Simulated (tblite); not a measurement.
# Geometry relaxation of C5H15BS

- system: C5H15BS, SMILES CCC[BH2-][S+](C)C
- method: GFN2-xTB geometry optimisation, gas phase (tblite 0.8.0)

It belongs to a series of runs on one base structure; here: constitutional isomer.

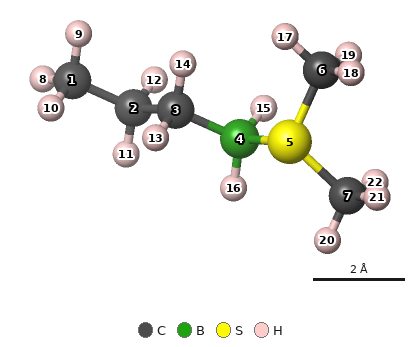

Fig. 1: The input geometry (ball-and-stick view, seen at a tilt; atoms are numbered from 1 in the order of the input). Bond lengths as drawn: B–C 1.61 Å, B–H 1.18 to 1.20 Å, B–S 1.85 Å, C–C 1.52 to 1.53 Å, C–H 1.10 to 1.13 Å and C–S 1.77 to 1.78 Å.

Results in brief:

| quantity | value |
| --- | --- |
| outcome | converged |
| total energy | −620.9790 eV |
| hardware | 1 CPU thread, shared host |
| wall time | 0.79 s |
| peak memory | 0.18 GiB |

Input:
```
{"job": {"kind": "relax", "xc": "GFN2-xTB", "basis": "xTB"}, "charge": 0, "multiplicity": 1}
C      3.495900     0.438600    -0.628900
C      2.310400    -0.476000    -0.314200
C      0.993700     0.272700    -0.368100
B     -0.255900    -0.682000    -0.037800
S     -1.851100     0.257100    -0.140500
C     -2.102400     1.222700     1.323200
C     -3.207100    -0.866200    -0.364700
H      4.443300    -0.126300    -0.568300
H      3.538400     1.274400     0.103100
H      3.377000     0.853900    -1.649200
H      2.307200    -1.322400    -1.035300
H      2.457800    -0.902300     0.717400
H      0.836600     0.693900    -1.382100
H      1.000000     1.114900     0.354200
H     -0.143100    -1.113400     1.077700
H     -0.287100    -1.596200    -0.789100
H     -1.261300     1.947400     1.446400
H     -3.055000     1.774400     1.246700
H     -2.133900     0.555400     2.214600
H     -3.055300    -1.454300    -1.284800
H     -4.158900    -0.290900    -0.429400
H     -3.259700    -1.556100     0.508400
```

The first line tells a small driver script what to run in tblite; the rest is the geometry in Å.

Command:
```bash
OMP_NUM_THREADS=1 python <driver script> task.json out
```

What the program printed:
```
step      E/eV     max force
  0    -620.35717    2.985
  1    -620.65612    1.666
  2    -620.77815    0.623
  3    -620.81699    0.560
  4    -620.84207    0.289
  5    -620.85208    0.297
  6    -620.86301    0.305
  7    -620.87484    0.288
  8    -620.88745    0.272
  9    -620.89892    0.291
 10    -620.90983    0.314
 11    -620.91975    0.319
 12    -620.92791    0.252
 13    -620.93475    0.161
 14    -620.94026    0.162
 15    -620.94441    0.180
 16    -620.94754    0.204
 17    -620.94983    0.147
 18    -620.95155    0.076
 19    -620.95271    0.066
 20    -620.95336    0.058
 21    -620.95378    0.053
 22    -620.95425    0.049
 23    -620.95491    0.057
 24    -620.95569    0.091
 25    -620.95638    0.088
 26    -620.95686    0.050
 27    -620.95722    0.041
 28    -620.95750    0.034
 29    -620.95774    0.046
 30    -620.95797    0.039
 31    -620.95823    0.045
 32    -620.95857    0.053
 33    -620.95897    0.045
 34    -620.95939    0.041
 35    -620.95981    0.047
 36    -620.96023    0.043
 37    -620.96074    0.052
 38    -620.96137    0.068
 39    -620.96218    0.079
 40    -620.96318    0.075
 41    -620.96432    0.074
 42    -620.96552    0.082
 43    -620.96675    0.078
 44    -620.96784    0.071
 45    -620.96862    0.067
 46    -620.96922    0.054
 47    -620.96973    0.040
 48    -620.97002    0.049
 49    -620.97020    0.033
 50    -620.97037    0.028
 51    -620.97068    0.030
 52    -620.97083    0.028
 53    -620.97102    0.022
 54    -620.97112    0.019
 55    -620.97123    0.024
 56    -620.97133    0.024
 57    -620.97142    0.019
 58    -620.97149    0.017
 59    -620.97155    0.017
 60    -620.97162    0.026
 61    -620.97174    0.031
 62    -620.97193    0.037
 63    -620.97222    0.045
 64    -620.97256    0.041
 65    -620.97295    0.059
 66    -620.97335    0.065
 67    -620.97372    0.045
 68    -620.97399    0.033
 69    -620.97417    0.025
 70    -620.97431    0.033
 71    -620.97447    0.033
 72    -620.97464    0.023
 73    -620.97477    0.025
 74    -620.97489    0.026
 75    -620.97503    0.034
 76    -620.97523    0.039
 77    -620.97545    0.029
 78    -620.97565    0.030
 79    -620.97584    0.031
 80    -620.97605    0.035
 81    -620.97631    0.038
 82    -620.97657    0.039
 83    -620.97676    0.039
 84    -620.97693    0.033
 85    -620.97715    0.035
 86    -620.97740    0.036
 87    -620.97760    0.028
 88    -620.97771    0.028
 89    -620.97780    0.026
 90    -620.97791    0.023
 91    -620.97817    0.029
 92    -620.97833    0.026
 93    -620.97846    0.021
 94    -620.97854    0.019
 95    -620.97864    0.018
 96    -620.97873    0.015
 97    -620.97881    0.018
 98    -620.97887    0.019
 99    -620.97892    0.016
100    -620.97898    0.013
101    -620.97903    0.010
```

Trajectory as extended XYZ (Å, eV, eV/Å), 5 of the 102 frames kept, from step=0 to step=101:
```
22
Properties=species:S:1:pos:R:3:forces:R:3 step=0 energy=-620.35717
C     3.4959    0.4386   -0.6289    0.1720   0.2030   0.0050
C     2.3104   -0.4760   -0.3142    0.5440  -0.3560   0.4660
C     0.9937    0.2727   -0.3681   -0.5790   0.7190  -0.2790
B    -0.2559   -0.6820   -0.0378    1.2050  -1.6100   1.0440
S    -1.8511    0.2571   -0.1405    0.4610   1.6120  -2.4700
C    -2.1024    1.2227    1.3232   -0.3820   0.2120   1.7930
C    -3.2071   -0.8662   -0.3647   -1.4230  -0.9130   0.9720
H     4.4433   -0.1263   -0.5683   -0.4010   0.3420  -0.1010
H     3.5384    1.2744    0.1031    0.0020  -0.4960  -0.5440
H     3.3770    0.8539   -1.6492    0.1960  -0.1630   0.6060
H     2.3072   -1.3224   -1.0353   -0.0970   0.4520   0.4540
H     2.4578   -0.9023    0.7174   -0.2020   0.2560  -0.8790
H     0.8366    0.6939   -1.3821    0.3560   0.0490   0.4160
H     1.0000    1.1149    0.3542    0.3100  -0.1940  -0.4270
H    -0.1431   -1.1134    1.0777   -0.2700   0.0180   0.1490
H    -0.2871   -1.5962   -0.7891   -0.4140  -0.0190  -0.3200
H    -1.2613    1.9474    1.4464   -0.6700  -0.7370  -0.3130
H    -3.0550    1.7744    1.2467    0.4700  -0.2100   0.0340
H    -2.1339    0.5554    2.2146    0.0540   0.5110  -0.4560
H    -3.0553   -1.4543   -1.2848    0.0820   0.4660   0.5020
H    -4.1589   -0.2909   -0.4294    0.6580  -0.4380  -0.0250
H    -3.2597   -1.5561    0.5084   -0.0700   0.2960  -0.6270
22
Properties=species:S:1:pos:R:3:forces:R:3 step=25 energy=-620.95638
C     3.5189    0.4478   -0.6278    0.0180   0.0160  -0.0020
C     2.3506   -0.4755   -0.2973    0.0240   0.0010  -0.0040
C     1.0051    0.2488   -0.3447    0.0110   0.0010   0.0040
B    -0.2471   -0.7292   -0.0255   -0.0420   0.0320  -0.0090
S    -1.8754    0.4178   -0.3617    0.0610   0.0070  -0.0630
C    -2.1343    1.1743    1.2697   -0.0120   0.0050  -0.0030
C    -3.2046   -0.8204   -0.3046   -0.0070   0.0040   0.0100
H     4.4643   -0.0904   -0.5870    0.0000  -0.0100   0.0080
H     3.5662    1.2755    0.0775   -0.0040  -0.0010   0.0250
H     3.4075    0.8647   -1.6272   -0.0180  -0.0130  -0.0110
H     2.3359   -1.3034   -1.0093   -0.0120  -0.0180   0.0110
H     2.4954   -0.9013    0.6984   -0.0050  -0.0090  -0.0020
H     0.9010    0.6903   -1.3417   -0.0160   0.0110   0.0080
H     1.0532    1.0866    0.3596   -0.0050   0.0130   0.0020
H    -0.3788   -1.0512    1.1130    0.0290  -0.0370  -0.0290
H    -0.3936   -1.6102   -0.8098    0.0140   0.0160   0.0120
H    -1.3176    1.8692    1.4344   -0.0040  -0.0070  -0.0120
H    -3.0804    1.7055    1.2718   -0.0190   0.0120   0.0120
H    -2.1194    0.4018    2.0319    0.0130   0.0080   0.0070
H    -3.0984   -1.4408   -1.1885   -0.0050   0.0070   0.0160
H    -4.1634   -0.3121   -0.3199   -0.0240  -0.0190   0.0260
H    -3.0955   -1.4282    0.5877    0.0030  -0.0170  -0.0070
22
Properties=species:S:1:pos:R:3:forces:R:3 step=50 energy=-620.97037
C     3.5225    0.4201   -0.5925   -0.0020   0.0000   0.0050
C     2.3259   -0.4663   -0.2646   -0.0060  -0.0040  -0.0020
C     0.9979    0.2904   -0.3232   -0.0120   0.0060  -0.0050
B    -0.2648   -0.7048   -0.1218   -0.0060  -0.0100  -0.0010
S    -1.9104    0.4101   -0.4134    0.0090  -0.0110  -0.0140
C    -2.1202    1.2089    1.2065    0.0070   0.0010  -0.0030
C    -3.1936   -0.8657   -0.2375   -0.0120  -0.0070   0.0040
H     4.4486   -0.1507   -0.5499    0.0030   0.0090   0.0030
H     3.5953    1.2457    0.1135   -0.0050  -0.0020   0.0050
H     3.4217    0.8361   -1.5936    0.0070   0.0010   0.0060
H     2.2890   -1.2975   -0.9719    0.0100  -0.0030  -0.0100
H     2.4511   -0.8953    0.7325   -0.0030   0.0020   0.0030
H     0.9382    0.7891   -1.2961   -0.0050   0.0000  -0.0160
H     1.0286    1.0886    0.4263   -0.0020  -0.0120   0.0250
H    -0.4212   -1.1351    0.9777    0.0230   0.0100  -0.0010
H    -0.3646   -1.5207   -0.9808   -0.0170   0.0000   0.0040
H    -1.3398    1.9564    1.2995   -0.0070   0.0060  -0.0060
H    -3.0969    1.6818    1.2445    0.0120   0.0080   0.0160
H    -2.0146    0.4684    1.9932    0.0100   0.0010  -0.0110
H    -3.2160   -1.4272   -1.1657   -0.0080   0.0140   0.0100
H    -4.1521   -0.3848   -0.0667    0.0010  -0.0230  -0.0080
H    -2.9352   -1.5282    0.5831    0.0030   0.0140  -0.0040
22
Properties=species:S:1:pos:R:3:forces:R:3 step=76 energy=-620.97523
C     3.5036    0.4334   -0.5278    0.0060   0.0140  -0.0040
C     2.3039   -0.4748   -0.2845   -0.0050   0.0010  -0.0010
C     0.9765    0.2822   -0.3446   -0.0250  -0.0050  -0.0030
B    -0.2850   -0.7180   -0.1703   -0.0040  -0.0310   0.0000
S    -1.9331    0.3939   -0.4469    0.0330   0.0200   0.0040
C    -2.0552    1.2304    1.1624   -0.0030   0.0060   0.0120
C    -3.2020   -0.8820   -0.1965   -0.0150  -0.0110   0.0090
H     4.4381   -0.1192   -0.4494   -0.0070  -0.0220   0.0040
H     3.5239    1.2437    0.1985    0.0020   0.0090   0.0170
H     3.4477    0.8700   -1.5230    0.0080   0.0210  -0.0110
H     2.2933   -1.2676   -1.0353    0.0090  -0.0150   0.0070
H     2.3953   -0.9519    0.6940    0.0170  -0.0080   0.0000
H     0.9267    0.8041   -1.3055    0.0030   0.0110  -0.0090
H     0.9971    1.0579    0.4288    0.0050   0.0070  -0.0020
H    -0.4394   -1.1566    0.9277    0.0110  -0.0070  -0.0240
H    -0.3815   -1.5272   -1.0358   -0.0010   0.0060   0.0060
H    -1.3099    2.0189    1.1691   -0.0070  -0.0070  -0.0080
H    -3.0466    1.6582    1.2739   -0.0040  -0.0030  -0.0030
H    -1.8434    0.5197    1.9553   -0.0090   0.0050  -0.0060
H    -3.2735   -1.4397   -1.1243   -0.0120  -0.0040   0.0010
H    -4.1529   -0.4096    0.0287   -0.0040   0.0070  -0.0030
H    -2.8941   -1.5461    0.6048    0.0010   0.0060   0.0140
22
Properties=species:S:1:pos:R:3:forces:R:3 step=101 energy=-620.97903
C     3.4954    0.4598   -0.4558    0.0000   0.0020   0.0010
C     2.3025   -0.4794   -0.3084    0.0060   0.0030  -0.0020
C     0.9644    0.2584   -0.3842    0.0010  -0.0040   0.0000
B    -0.2908   -0.7560   -0.2383    0.0000  -0.0060   0.0030
S    -1.9443    0.3630   -0.4688   -0.0030  -0.0040  -0.0050
C    -2.0100    1.2464    1.1192   -0.0010  -0.0010  -0.0040
C    -3.2278   -0.8809   -0.1306    0.0040  -0.0030   0.0020
H     4.4330   -0.0882   -0.3774   -0.0060  -0.0010  -0.0030
H     3.4799    1.2237    0.3202   -0.0010  -0.0080   0.0030
H     3.4699    0.9584   -1.4233   -0.0030  -0.0010   0.0030
H     2.3392   -1.2365   -1.0948   -0.0080   0.0020   0.0030
H     2.3679   -1.0023    0.6490   -0.0010   0.0040  -0.0020
H     0.9265    0.7938   -1.3385   -0.0030   0.0030  -0.0020
H     0.9646    1.0239    0.3997   -0.0070   0.0020   0.0020
H    -0.4350   -1.2288    0.8460   -0.0010   0.0000  -0.0040
H    -0.3923   -1.5376   -1.1275    0.0010   0.0070   0.0020
H    -1.3053    2.0684    1.0580    0.0090   0.0030  -0.0020
H    -3.0132    1.6310    1.2726   -0.0030   0.0060   0.0020
H    -1.7227    0.5728    1.9201    0.0010  -0.0080   0.0050
H    -3.3417   -1.4754   -1.0308    0.0080  -0.0020   0.0010
H    -4.1617   -0.3792    0.1031    0.0030   0.0020  -0.0050
H    -2.9090   -1.5160    0.6898    0.0050   0.0040   0.0020
```

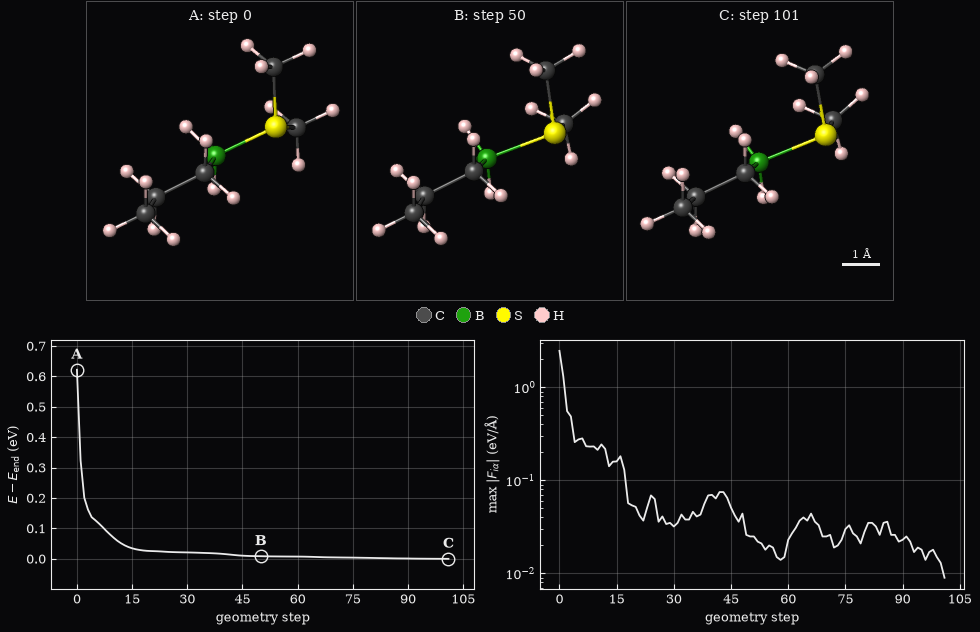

Fig. 2: Frames of the relaxation (ball-and-stick view, seen at a tilt) above the curves, on which the letters mark them (steps are counted from 0).

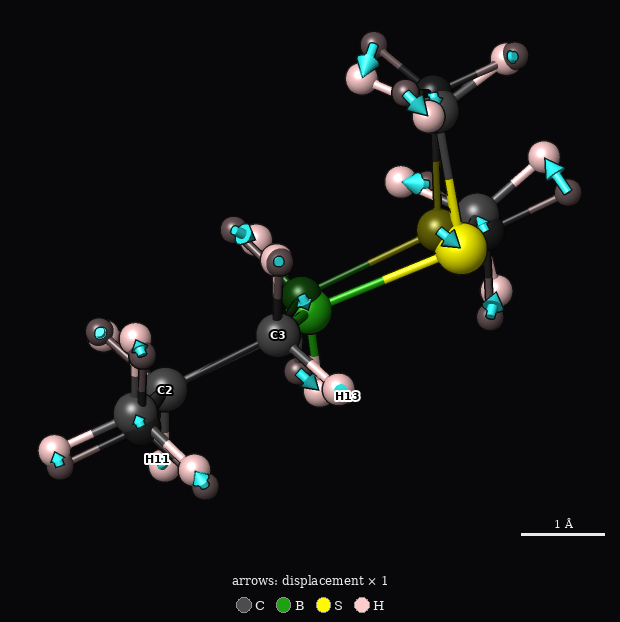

Fig. 3: Start (faint) and end (solid) with the displacements as teal arrows, at true length (ball-and-stick view, seen at a tilt). The two geometries are laid on each other by the best rigid fit. Over 101 geometry steps the energy falls by 0.622 eV. Largest force component: 2.5 eV/Å at the start, 0.009 eV/Å at the end. H21 moves most after the best rigid fit: 0.53 Å. Largest moves by element: H 0.53 Å, S 0.36 Å, C 0.23 Å, B 0.22 Å. Distances before and after: B4–S5 1.854 → 2.010 Å, S5–C6 1.771 → 1.818 Å, S5–C7 1.775 → 1.819 Å, C2–H12 1.126 → 1.093 Å. Among the angles that change: C6–S5–C7 109.9° → 98.3°, B4–S5–C7 110.1° → 100.3°, B4–S5–C6 110.6° → 101.5°. (Atoms are counted from 1 in the order of the input.)

Hardware used: one thread of Arm Neoverse V1. The machine was shared with other jobs.
